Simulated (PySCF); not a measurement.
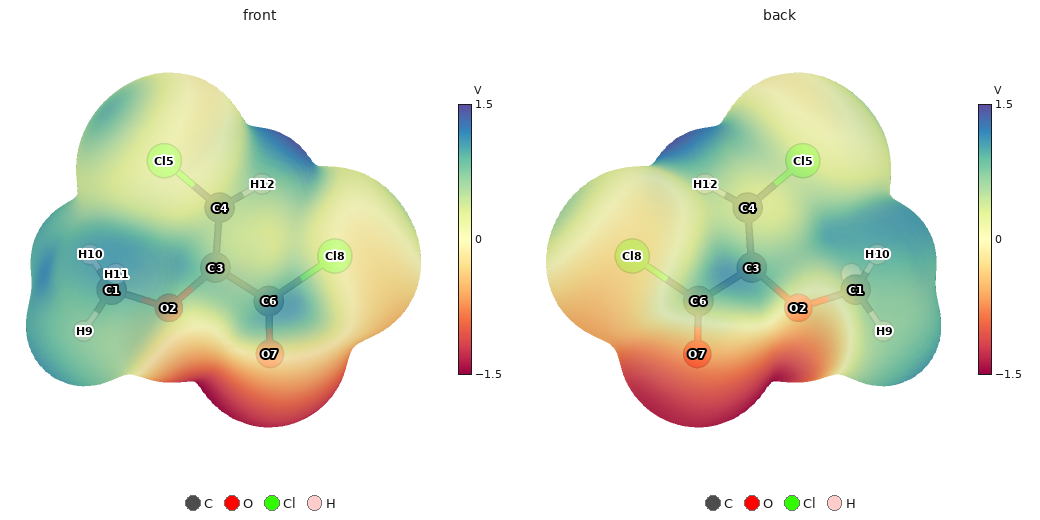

The picture shows: C₄H₄Cl₂O₂. The molecular electrostatic potential painted on the density surface at 0.002 e/bohr³, seen from the front and from behind; red is negative and blue positive.

Geometry: GFN2-xTB.

Computed with CAM-B3LYP/def2-SVPD, SCF density, gas phase in PySCF 2.14.0.

Input

```
{"job": {"kind": "uv", "xc": "CAM-B3LYP", "basis": "def2-SVPD", "nstates": 8, "ntriplets": 3}, "charge": 0, "multiplicity": 1}
C     -1.702885    -0.792440    -0.059530
O     -0.301852    -0.977593    -0.099986
C      0.543106     0.040246     0.155280
C      0.319839     1.329826     0.462893
Cl    -1.182694     2.134873     0.642169
C      1.928592    -0.487258     0.050427
O      2.224369    -1.609543    -0.189674
Cl     3.204794     0.701648     0.317262
H     -2.119241    -1.769986    -0.297217
H     -2.034191    -0.066512    -0.804551
H     -2.039637    -0.486671     0.932955
H      1.160999     1.982725     0.628664
```

Run with:

```sh
OMP_NUM_THREADS=1 python probes_run.py task.json out
```

Where is the surface potential most negative and most positive?

Answer. The most negative region (about −1.5 V) lies over O2 and O7, the most positive (about +1.4 V) over H12. Cl5 shows a σ-hole: about +1.0 V at the tip opposite its bond, against about +0.2 V on its flanks. Cl8 shows a σ-hole: about +0.6 V at the tip opposite its bond, against about +0.1 V on its flanks.

Cost: the TDDFT CAM-B3LYP/def2-SVPD run behind this (12 atoms in its input) took 51 s of wall time on one thread of Arm Neoverse V1, with a peak memory of 0.96 GiB. The host was shared with other jobs.
